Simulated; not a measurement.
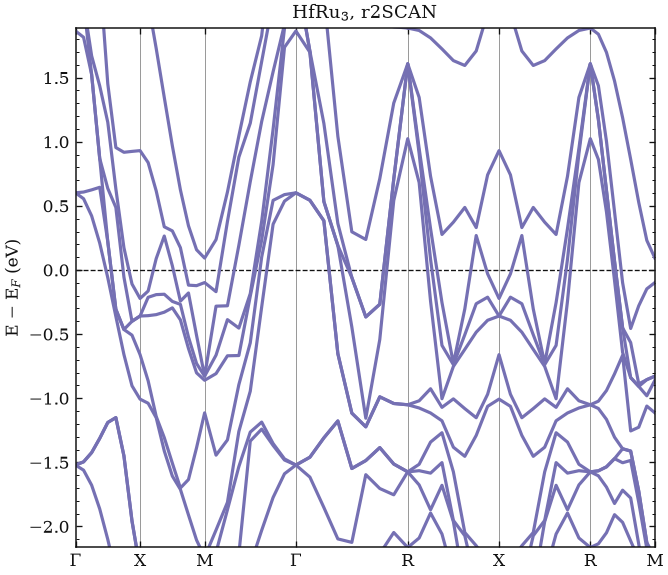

Band structure. Energies are counted from the Fermi level. The path runs straight from each named point to the next.

> What lattice type does the k path imply?

A simple cubic lattice: the path Γ–X–M–Γ–R–X–R–M runs through the special points of its Brillouin zone.

Calculation on HfRu₃, space group Pm-3m (No. 221), 4 atoms in the cell, a structure borrowed from another compound.

DFT with r2SCAN, PAW plane waves, no spin polarisation, 9×9×9 k mesh, 500 eV cutoff, Fermi-Dirac smearing of 0.1 eV.

> Metal, semiconductor or insulator?

A metal: 6 bands cross the Fermi level along this path.

> Which levels at Γ lie nearest to the Fermi level?

At Γ the nearest levels lie 1.52 eV below and 0.60 eV above the Fermi level.

> On which lines of the path do bands cross the Fermi level?

Bands cross the Fermi level on every line of the path.

The structure was built from a prototype or by substitution, so it need not be a known phase. Spin-orbit coupling is left out, which matters for Hf.

Run time: the run behind this (4 atoms in its input) took 31 s of wall time on one thread (processor not recorded). The program was a development build.
